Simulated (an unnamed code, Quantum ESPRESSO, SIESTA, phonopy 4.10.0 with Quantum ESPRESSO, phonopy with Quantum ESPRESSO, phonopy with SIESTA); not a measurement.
**K3Ti (Fm-3m): modes at Γ in several programs**

Is this structure of K3Ti (Fm-3m) stable at the zone centre, and do the programs agree?

Method: DFT PBE, scalar-relativistic, plane waves, JTH PAW pseudopotentials (first level), in Quantum ESPRESSO 7.5.

The structure was built from a prototype and need not be the compound's stable phase.

**1. The structure**

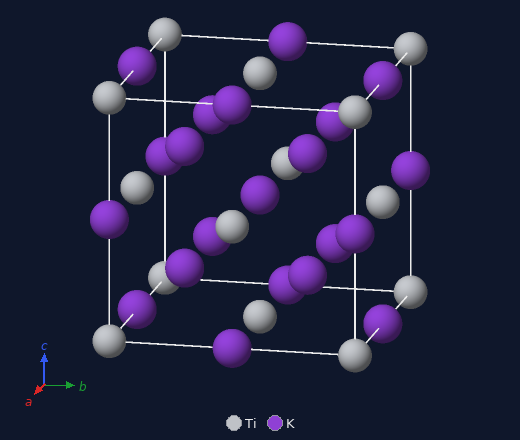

The cell as given, slightly off an axis (titanium light grey, potassium purple). This picture shows the conventional cell, with its axes. Some periodic images of atoms are drawn too.

As a file:

```cif
data_structure
_symmetry_space_group_name_H-M 'P 1'
_symmetry_Int_Tables_number 1
_cell_length_a 6.8185
_cell_length_b 6.8185
_cell_length_c 6.8185
_cell_angle_alpha 60.000
_cell_angle_beta 60.000
_cell_angle_gamma 60.000
_cell_volume 224.16
loop_
_atom_site_label
_atom_site_type_symbol
_atom_site_fract_x
_atom_site_fract_y
_atom_site_fract_z
_atom_site_occupancy
Ti1 Ti 0.00000 0.00000 0.00000 1
K2 K 0.50000 0.50000 0.50000 1
K3 K 0.75000 0.75000 0.75000 1
K4 K 0.25000 0.25000 0.25000 1
```

**2. A probe with smearing**

A cheap run with smearing and empty bands tells whether the crystal has a gap, which sets the smearing width and the k meshes later on.

This step: DFT PBE, scalar-relativistic, plane waves, PAW; PAW set soft_1 (unnamed code).

input.yaml reads:

```yaml
crystal:
  lattice:
    - [-4.82143194, 0.0, 4.82143194]
    - [0.0, 4.82143194, 4.82143194]
    - [-4.82143194, 4.82143194, 0.0]
  atoms:
    - { symbol: Ti, position: [0.0, 0.0, 0.0] }
    - { symbol: K, position: [0.5, 0.5, 0.5] }
    - { symbol: K, position: [0.75, 0.75, 0.75] }
    - { symbol: K, position: [0.25, 0.25, 0.25] }
kpoints:
  mp_grid: { grid: [4, 4, 4] }
hamiltonian:
  xc: pbe
  pseudopotentials: { kind: paw, paw: { folder: soft_1 } }
scf:
  occupations: { method: gaussian, width: 0.1 }
output:
  forces: true
  stress: true
  eigenvalues: true
```

Started as:

```console
> dft run input.yaml --threads 4 --pin off --max-ram 9216MiB --backend cpu --events-out ev --progress --plain --runs-dir out
```

Numbers of over 12 decimals in the logs are rounded to 6 here.

Log:

```text
Engine: dft, x86_64-unknown-linux-gnu
Pseudopotentials: kind: paw
Pseudopotential: Ti, paw, valence charge 12, recommended cutoff 420 eV (normal), soft_1/Ti.paw
Pseudopotential: K, paw, valence charge 9, recommended cutoff 420 eV (normal), soft_1/K.paw
Functional definition: PBE
  parameter kappa = 0.804
  parameter beta = 0.066725
  exchange = pbe_x(kappa = kappa, mu = beta*pi^2/3)
  correlation = pbe_c(beta = beta)
Crystal: 4 atoms, lattice volume = 224.160 Å³
Basis set: ecut = 420 eV, 4381 PW (Γ), exchange–correlation on 96×96×96 points (8 copies of the dense FFT grid, shifted against one another)
Bands: 24, of which v1, the nominal top of the filled ones, is band 20 counted from 1 (19 counted from 0)
Symmetry: 48 space group operations
Space group: Fm-3m (ITA 225), of the structure as read, at distance tolerance 6.1e-5 Å
k-points: 8 of 64
Non-local potential: Ti, projectors of the file, l = 0: 3, l = 1: 2, l = 2: 3, l = 3: 1
[...]
E_smearing   = -0.097196  (= −TS)
  E_closure    = 0.000000  (closes the sum)
  Σ components = -7108.753208   (vs F -7108.753208, Δ=0.00e0)
--- Forces (eV/Å), atoms counted from 1 ---
  atom   1  Ti     0.00000000     0.00000000    -0.00000000
  atom   2  K     -0.00000000    -0.00000000     0.00000000
  atom   3  K     -0.00000000     0.00000000     0.00000000
  atom   4  K      0.00000000    -0.00000000     0.00000000
  max |Σ_I F_I| component: 6.94e-18 eV/Å
--- Stress (GPa, compression-positive) ---
       -0.672743       0.000000       0.000000
        0.000000      -0.672743      -0.000000
       -0.000000      -0.000000      -0.672743
  P = ⅓ Tr σ = -0.6727 GPa (-6.727 kbar)
--- Band table (eV; the first three rows and the last of 8) ---
  k-point 0: bands = [... 16 lower, -0.0880, 2.6446, 2.6446, 2.6446, 2.6494, 2.6494, 3.9346, 3.9346]
  k-point 1: bands = [... 16 lower, 0.2292, 2.5112, 2.6382, 2.6382, 2.6981, 2.6981, 2.8648, 3.8330]
  k-point 2: bands = [... 16 lower, 0.8374, 1.6624, 2.6292, 2.6292, 2.6557, 2.7595, 2.7595, 3.7182]
  k-point 7: bands = [... 16 lower, 1.1847, 2.2376, 2.2381, 2.2381, 2.7286, 2.7721, 2.9101, 2.9101]
[key lines of the parts left out:]
SCF converged after 12 iterations
Free energy (F): -7108.753208 eV
Fermi energy:    2.598302 eV
```

It took 1.4 s on 4 threads of Intel Xeon at 2.70GHz, shared host; peak memory 0.52 GiB; 4 s of CPU time.

Numbers from this step:

```
pressure          : -0.6727 GPa
volume per atom   : 56.04 Å³
gap on the k-mesh : 0 eV
```

No gap opens on this mesh, so smearing is kept; the start stands at -0.67 GPa.

**3. The level's own cell, Quantum ESPRESSO PBE**

A level has its own equilibrium cell, which is sought here; levels that aren't relaxed below take the first one's cell. Plane waves with JTH PAW potentials: the basis doesn't move with the atoms and converges with the cutoff.

This step: DFT PBE, scalar-relativistic, plane waves, JTH PAW pseudopotentials (Quantum ESPRESSO 7.5).

relax.py reads:

```python
import os
import numpy as np
from ase.io import read, write
from ase.calculators.espresso import Espresso, EspressoProfile
from ase.constraints import FixSymmetry
from ase.optimize import BFGS
from ase.filters import FrechetCellFilter

def calculator(label):
    return Espresso(profile=EspressoProfile(command='mpirun -n 4 pw.x -nk 4', pseudo_dir=os.path.abspath('pseudo')), directory=label,
                    pseudopotentials={'Ti': 'Ti.upf', 'K': 'K.upf'}, kpts=(8, 8, 8),
                    input_data=dict(ecutwfc=54.0, ecutrho=270.0, occupations='smearing', smearing='fd', degauss=0.00735, conv_thr=1e-10,
                                    mixing_beta=0.7, electron_maxstep=200, tprnfor=True, tstress=True, disk_io='none'))

atoms = read('POSCAR')
atoms.set_constraint(FixSymmetry(atoms, symprec=1e-3))
atoms.calc = calculator('relax')
opt = BFGS(FrechetCellFilter(atoms), trajectory='relax.traj')
if not opt.run(fmax=0.002, steps=80):
    raise RuntimeError('relaxation not converged')
print('cell', atoms.cell.cellpar().round(4), 'volume per atom', round(atoms.get_volume() / len(atoms), 4))
```

POSCAR reads:

```
Ti K 
 1.0000000000000000
    -4.8214319400000001    0.0000000000000000    4.8214319400000001
     0.0000000000000000    4.8214319400000001    4.8214319400000001
    -4.8214319400000001    4.8214319400000001    0.0000000000000000
 Ti  K  
   1   3
Direct
 -0.0000000000000000  0.0000000000000000 -0.0000000000000000
  0.5000000000000000  0.5000000000000000  0.5000000000000000
  0.7500000000000000  0.7500000000000000  0.7500000000000000
  0.2500000000000000  0.2500000000000000  0.2500000000000000
```

Started as:

```console
> python relax.py
```

Log:

```text
[clock times left out]
Step          Energy          fmax
BFGS:    0    -7108.227052        0.204579
BFGS:    1    -7108.228803        0.201462
BFGS:    2    -7108.257986        0.094780
BFGS:    3    -7108.267103        0.009232
BFGS:    4    -7108.267027        0.000372
cell [ 6.5894  6.5894  6.5894 60.     60.     60.    ] volume per atom 50.5785
```

Hardware: 4 MPI ranks.

Step by step:

```tsv
step	energy less that of the first step (eV)	volume (Å³)
1	0.0000	224.16
2	-0.0018	223.67
3	-0.0309	194.13
4	-0.0401	203.13
5	-0.0400	202.31
```

```tsv
conventional cell, symmetrised	before	after	change
a (Å)	9.643	9.319	-3.4 %
b (Å)	9.643	9.319	-3.4 %
c (Å)	9.643	9.319	-3.4 %
volume (Å³/atom)	56.04	50.58	-9.7 %
```

The relaxed structure:

```
Ti K
1.0
    -4.65942    0.00000    4.65942
     0.00000    4.65942    4.65942
    -4.65942    4.65942    0.00000
Ti K
1 3
Direct
  0.00000 0.00000 0.00000
  0.50000 0.50000 0.50000
  0.75000 0.75000 0.75000
  0.25000 0.25000 0.25000
```

Numbers from this step:

```yaml
volume_per_atom: 50.58 Å³
```

The cutoff is raised for this step, since the stress converges more slowly than the forces and a low one would shrink the cell.

**4. Forces on displaced atoms, Quantum ESPRESSO PBE (own cell)**

At the zone centre all cells move alike, so single atoms of the unit cell are moved, by 0.01 Å along the few directions that symmetry leaves unlike.

forces.py reads:

```python
import os
import numpy as np
from ase.io import read, write
from ase.calculators.espresso import Espresso, EspressoProfile
from glob import glob

def calculator(label):
    return Espresso(profile=EspressoProfile(command='mpirun -n 4 pw.x -nk 4', pseudo_dir=os.path.abspath('pseudo')), directory=label,
                    pseudopotentials={'Ti': 'Ti.upf', 'K': 'K.upf'}, kpts=(8, 8, 8),
                    input_data=dict(ecutwfc=40.0, ecutrho=200.0, occupations='smearing', smearing='fd', degauss=0.00735, conv_thr=1e-10,
                                    mixing_beta=0.7, electron_maxstep=200, tprnfor=True, tstress=False, disk_io='none'))

forces = []
for name in sorted(glob('POSCAR-*')):
    atoms = read(name, format='vasp')
    atoms.calc = calculator(name.replace('POSCAR', 'disp'))
    forces.append(atoms.get_forces())
    print(name, 'energy', round(atoms.get_potential_energy(), 6), 'eV  largest force', round(float(abs(forces[-1]).max()), 5), 'eV/A', flush=True)
np.save('forces.npy', np.array(forces))
```

POSCAR reads:

```
Ti K 
 1.0000000000000000
    -4.6594225000000016    0.0000000000000000    4.6594224999999998
     0.0000000000000000    4.6594225000000016    4.6594224999999989
    -4.6594225000000016    4.6594225000000025    0.0000000000000000
 Ti  K  
   1   3
Direct
 -0.0000000000000000  0.0000000000000000 -0.0000000000000000
  0.5000000000000000  0.4999999999999999  0.5000000000000000
  0.7499999999999999  0.7499999999999999  0.7500000000000001
  0.2500000000000000  0.2500000000000000  0.2500000000000000
```

displace.py reads:

```python
import phonopy
from phonopy.interface.calculator import read_crystal_structure, write_supercells_with_displacements

cell, info = read_crystal_structure('POSCAR', interface_mode='vasp')
ph = phonopy.Phonopy(cell, supercell_matrix=[1, 1, 1], primitive_matrix='P')
ph.generate_displacements(distance=0.01)
write_supercells_with_displacements('vasp', ph.supercell, ph.supercells_with_displacements)
ph.save('phonopy_disp.yaml')
print(len(ph.supercells_with_displacements), 'displaced supercells of', len(ph.supercell), 'atoms')
```

Started as:

```console
> python displace.py
> python forces.py
```

Log:

```text
POSCAR-001 energy -7108.272685 eV  largest force 0.00522 eV/A
POSCAR-002 energy -7108.272686 eV  largest force 0.0051 eV/A
POSCAR-003 energy -7108.272675 eV  largest force 0.00663 eV/A
```

Hardware: 4 MPI ranks.

The largest force components lie between 0.0051 and 0.0066 eV/Å. The forces are taken at 40 Ry, well under the cutoff of the relaxation, so they carry a larger basis error.

**5. Force constants by phonopy, Quantum ESPRESSO PBE (own cell)**

Forces over shifts give the constants, symmetry fills in the rest, and the drift of the forces is removed so that the acoustic modes vanish at Γ.

phonons.py reads:

```python
import numpy as np
import phonopy

ph = phonopy.load('phonopy_disp.yaml', produce_fc=False, is_nac=False)
f = np.load('forces.npy')
ph.forces = f - f.mean(axis=1, keepdims=True)
ph.produce_force_constants()
ph.symmetrize_force_constants()
ph.run_qpoints([[0, 0, 0]])
print('THz', np.round(ph.qpoints.frequencies[0], 3))
ph.set_irreps([0, 0, 0], degeneracy_tolerance=0.05)
ph.show_irreps()
```

Started as:

```console
> python phonons.py
```

Log:

```text
THz [-0.    -0.     0.     2.006  2.006  2.006  2.644  2.644  2.644  2.996
  2.996  2.996]

-------------------------------
  Irreducible representations
-------------------------------
q-point: [0. 0. 0.]
Point group: m-3m
Point group at q-point: m-3m

Original rotation matrices:

     1         2         3         4         5         6
 --------  --------  --------  --------  --------  --------
  1  0  0  -1  0  0   1  1  1  -1 -1 -1   0  1  0   0 -1  0
  0  1  0   0 -1  0   0  0 -1   0  0  1   1  0  0  -1  0  0
  0  0  1   0  0 -1  -1  0  0   1  0  0  -1 -1 -1   1  1  1

     7         8         9        10        11        12
 --------  --------  --------  --------  --------  --------
  0  0 -1   0  0  1   0  0  1   0  0 -1  -1  0  0   1  0  0
  1  1  1  -1 -1 -1  -1 -1 -1   1  1  1   0 -1  0   0  1  0
  0 -1  0   0  1  0   1  0  0  -1  0  0   1  1  1  -1 -1 -1

    13        14        15        16        17        18
 --------  --------  --------  --------  --------  --------
 -1 -1 -1   1  1  1   0 -1  0   0  1  0   0  0  1   0  0 -1
  0  0  1   0  0 -1  -1  0  0   1  0  0   0  1  0   0 -1  0
  0  1  0   0 -1  0   0  0 -1   0  0  1  -1 -1 -1   1  1  1

    19        20        21        22        23        24
 --------  --------  --------  --------  --------  --------
 -1  0  0   1  0  0  -1 -1 -1   1  1  1   0 -1  0   0  1  0
  0  0 -1   0  0  1   1  0  0  -1  0  0   1  1  1  -1 -1 -1
  0 -1  0   0  1  0   0  0  1   0  0 -1  -1  0  0   1  0  0

    25        26        27        28        29        30
 --------  --------  --------  --------  --------  --------
  1  0  0  -1  0  0   1  1  1  -1 -1 -1   0  1  0   0 -1  0
 -1 -1 -1   1  1  1   0 -1  0   0  1  0   0  0  1   0  0 -1
  0  1  0   0 -1  0   0  0 -1   0  0  1   1  0  0  -1  0  0

    31        32        33        34        35        36
 --------  --------  --------  --------  --------  --------
  0  0 -1   0  0  1  -1 -1 -1   1  1  1   0 -1  0   0  1  0
[...]
37        38        39        40        41        42
 --------  --------  --------  --------  --------  --------
[...]
43        44        45        46        47        48
 --------  --------  --------  --------  --------  --------
[...]
Transformation matrix:

-0.500  0.000 -0.500
 0.000  0.500  0.500
 0.500  0.500  0.000

Rotation matrices after transformation matrix:

     E         i        C4        S4       C4^2       sgh
 --------  --------  --------  --------  --------  --------
[...]
C4        S4       C4^2       sgh       C2        sgd
 --------  --------  --------  --------  --------  --------
[...]
C4^2       sgh       C2        sgd       C3        S6
 --------  --------  --------  --------  --------  --------
[...]
C2        sgd       C3        S6        C4        S4
 --------  --------  --------  --------  --------  --------
[...]
C3        S6        C2        sgd       C3        S6
 --------  --------  --------  --------  --------  --------
[...]
C4        S4        C3        S6        C4        S4
 --------  --------  --------  --------  --------  --------
[...]
0  1  0   0 -1  0   0  0  1   0  0 -1   0  0  1   0  0 -1
  1  0  0  -1  0  0   1  0  0  -1  0  0   0 -1  0   0  1  0

    C3        S6        C2        sgd       C3        S6
 --------  --------  --------  --------  --------  --------
  0 -1  0   0  1  0  -1  0  0   1  0  0   0 -1  0   0  1  0
  0  0  1   0  0 -1   0  0  1   0  0 -1   0  0 -1   0  0  1
 -1  0  0   1  0  0   0  1  0   0 -1  0   1  0  0  -1  0  0

    C2        sgd       C3        S6        C4        S4
 --------  --------  --------  --------  --------  --------
 -1  0  0   1  0  0   0  1  0   0 -1  0   1  0  0  -1  0  0
  0  0 -1   0  0  1   0  0 -1   0  0  1   0  0 -1   0  0  1
  0 -1  0   0  1  0  -1  0  0   1  0  0   0  1  0   0 -1  0

Character table:

  1 (  -0.000): T1u
    ( 3,   0.0) ( 3, 180.0) ( 1,   0.0) ( 1, 180.0) ( 1, 180.0) ( 1,   0.0)
    ( 1,   0.0) ( 1, 180.0) ( 1, 180.0) ( 1,   0.0) ( 1, 180.0) ( 1,   0.0)
    ( 1, 180.0) ( 1,   0.0) ( 1, 180.0) ( 1,   0.0) ( 0,   0.0) ( 0,   0.0)
    ( 1, 180.0) ( 1,   0.0) ( 0,   0.0) ( 0,   0.0) ( 1,   0.0) ( 1, 180.0)
    ( 0,   0.0) ( 0,   0.0) ( 1, 180.0) ( 1,   0.0) ( 0,   0.0) ( 0,   0.0)
    ( 1,   0.0) ( 1, 180.0) ( 0,   0.0) ( 0,   0.0) ( 1,   0.0) ( 1, 180.0)
    ( 0,   0.0) ( 0,   0.0) ( 1, 180.0) ( 1,   0.0) ( 0,   0.0) ( 0,   0.0)
    ( 1, 180.0) ( 1,   0.0) ( 0,   0.0) ( 0,   0.0) ( 1,   0.0) ( 1, 180.0)

  4 (   2.006): T1u
    ( 3,   0.0) ( 3, 180.0) ( 1,   0.0) ( 1, 180.0) ( 1, 180.0) ( 1,   0.0)
    ( 1,   0.0) ( 1, 180.0) ( 1, 180.0) ( 1,   0.0) ( 1, 180.0) ( 1,   0.0)
    ( 1, 180.0) ( 1,   0.0) ( 1, 180.0) ( 1,   0.0) ( 0,   0.0) ( 0,   0.0)
    ( 1, 180.0) ( 1,   0.0) ( 0,   0.0) ( 0,   0.0) ( 1,   0.0) ( 1, 180.0)
    ( 0,   0.0) ( 0,   0.0) ( 1, 180.0) ( 1,   0.0) ( 0,   0.0) ( 0,   0.0)
    ( 1,   0.0) ( 1, 180.0) ( 0,   0.0) ( 0,   0.0) ( 1,   0.0) ( 1, 180.0)
    ( 0,   0.0) ( 0,   0.0) ( 1, 180.0) ( 1,   0.0) ( 0,   0.0) ( 0,   0.0)
    ( 1, 180.0) ( 1,   0.0) ( 0,   0.0) ( 0,   0.0) ( 1,   0.0) ( 1, 180.0)

  7 (   2.644): T2g
[...]
10 (   2.996): T1u
    ( 3,   0.0) ( 3, 180.0) ( 1,   0.0) ( 1, 180.0) ( 1, 180.0) ( 1,   0.0)
    ( 1,   0.0) ( 1, 180.0) ( 1, 180.0) ( 1,   0.0) ( 1, 180.0) ( 1,   0.0)
    ( 1, 180.0) ( 1,   0.0) ( 1, 180.0) ( 1,   0.0) ( 0,   0.0) ( 0,   0.0)
    ( 1, 180.0) ( 1,   0.0) ( 0,   0.0) ( 0,   0.0) ( 1,   0.0) ( 1, 180.0)
    ( 0,   0.0) ( 0,   0.0) ( 1, 180.0) ( 1,   0.0) ( 0,   0.0) ( 0,   0.0)
    ( 1,   0.0) ( 1, 180.0) ( 0,   0.0) ( 0,   0.0) ( 1,   0.0) ( 1, 180.0)
    ( 0,   0.0) ( 0,   0.0) ( 1, 180.0) ( 1,   0.0) ( 0,   0.0) ( 0,   0.0)
    ( 1, 180.0) ( 1,   0.0) ( 0,   0.0) ( 0,   0.0) ( 1,   0.0) ( 1, 180.0)
```

Numbers from this step:

```yaml
highest_optical_zone_centre_mode_no_lo_to_term: 99.92 cm⁻¹
lowest_optical_zone_centre_mode: 66.92 cm⁻¹
```

No LO-TO term; unit eigenvectors of the mass-weighted matrix. Modes at Γ, with each element's share of the kinetic energy:

```tsv
mode	frequency (cm⁻¹)	symmetry	Ti %	K %
1	0.0	T1u	29	71
2	0.0	T1u	29	71
3	0.0	T1u	29	71
4	66.9	T1u	52	48
5	66.9	T1u	52	48
6	66.9	T1u	52	48
7	88.2	T2g	0	100
8	88.2	T2g	0	100
9	88.2	T2g	0	100
10	99.9	T1u	19	81
11	99.9	T1u	19	81
12	99.9	T1u	19	81
```

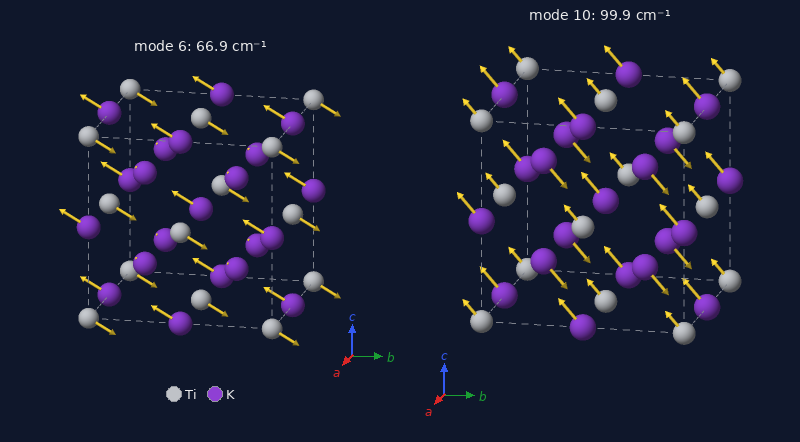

Displacement patterns of modes 6 and 10 at Γ; arrows are exaggerated. Some periodic images of atoms are drawn too.

The lowest optical mode at Γ lies at 67 cm⁻¹.

**6. The level's own cell, SIESTA PBE DZP**

A level has its own equilibrium cell, which is sought here; levels that aren't relaxed below take the first one's cell. Strictly confined atomic orbitals (DZP) keep the basis small; forces then carry an error of the basis and a ripple from the real-space grid.

This step: DFT PBE, numerical atomic orbitals (DZP), PseudoDojo norm-conserving pseudopotentials converted to PSML (SIESTA 5.4.2).

relax.py reads:

```python
import os
import numpy as np
from ase.io import read, write
from ase.units import Rydberg
from ase.calculators.siesta import Siesta
from ase.calculators.siesta.parameters import Species
from ase.constraints import FixSymmetry
from ase.optimize import BFGS
from ase.filters import FrechetCellFilter

def calculator(label):
    return Siesta(label='siesta', directory=label, command='mpirun -n 4 siesta < PREFIX.fdf > PREFIX.out', xc='PBE', basis_set='DZP',
                  energy_shift=0.02 * Rydberg, mesh_cutoff=800 * Rydberg, spin='non-polarized', pseudo_path=os.path.abspath('pseudo'), symlink_pseudos=True,
                  species=[Species(symbol=e, basis_set='DZP', pseudopotential=e + '.psml') for e in ['Ti', 'K']],
                  fdf_arguments={'kgrid.MonkhorstPack': ['8 0 0 0.0', '0 8 0 0.0', '0 0 8 0.0'], 'SCF.DM.Tolerance': 1e-6, 'MaxSCFIterations': 200, 'SCF.MustConverge': True,
                                 'ElectronicTemperature': '0.1 eV', 'SCF.Mixer.Weight': 0.2, 'SCF.Mixer.History': 8, 'Diag.ParallelOverK': True,
                                 'Grid.CellSampling': ['0.5 0.5 0.0', '0.5 0.0 0.5', '0.0 0.5 0.5']})

atoms = read('POSCAR')
atoms.set_constraint(FixSymmetry(atoms, symprec=1e-3))
atoms.calc = calculator('relax')
opt = BFGS(FrechetCellFilter(atoms), trajectory='relax.traj')
if not opt.run(fmax=0.002, steps=80):
    raise RuntimeError('relaxation not converged')
print('cell', atoms.cell.cellpar().round(4), 'volume per atom', round(atoms.get_volume() / len(atoms), 4))
```

POSCAR is that of step 4.

Started as:

```console
> python relax.py
```

Log:

```text
[clock times left out]
Step          Energy          fmax
BFGS:    0    -4058.709682        0.074080
BFGS:    1    -4058.709910        0.071554
BFGS:    2    -4058.713282        0.000661
cell [ 6.6408  6.6408  6.6408 60.     60.     60.    ] volume per atom 51.77
```

Relaxation path:

```tsv
step	energy less that of the first step (eV)	largest force (eV/Å)	volume (Å³)
1	0.0000	0.0000	202.31
2	-0.0002	0.0001	202.47
3	-0.0036	0.0003	207.08
```

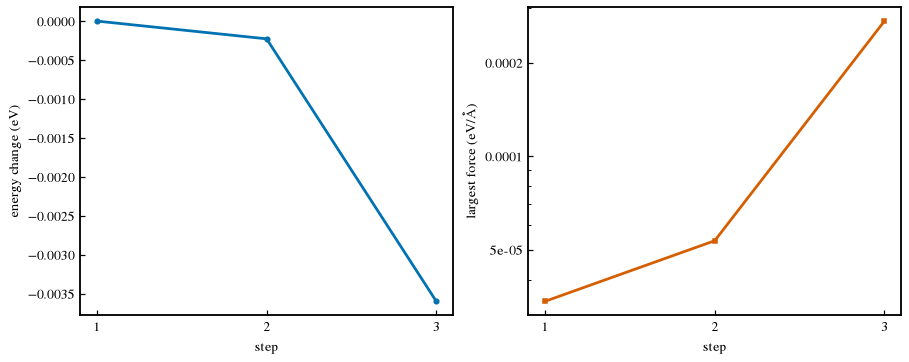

Energy and largest force along the relaxation.

```tsv
conventional cell, symmetrised	before	after	change
a (Å)	9.319	9.391	+0.8 %
b (Å)	9.319	9.391	+0.8 %
c (Å)	9.319	9.391	+0.8 %
volume (Å³/atom)	50.58	51.77	+2.4 %
```

The relaxed structure:

```xyz
4
Lattice="-4.6957 0.0000 4.6957 0.0000 4.6957 4.6957 -4.6957 4.6957 0.0000" Properties=species:S:1:pos:R:3 pbc="T T T"
Ti    0.0000    0.0000    0.0000
K    -4.6957    4.6957    4.6957
K    -7.0436    7.0436    7.0436
K    -2.3479    2.3479    2.3479
```

Worked out from the results:

```yaml
volume_per_atom: 51.77 Å³
```

Its volume is 2.4 % above that of the first level.

[end of part 1 of 2]

[Host names and launcher messages were left out of these logs when they were recorded.]

[Logs are printed without paths, hosts, clocks, repeated set-up lines and the standing remarks that a program may print on its own settings, such as how far it seeks lower states.]

[Hosts, paths, dates, database ids (printed as entryN), source tags and the programs' standing remarks are cut or masked in the printed files.]
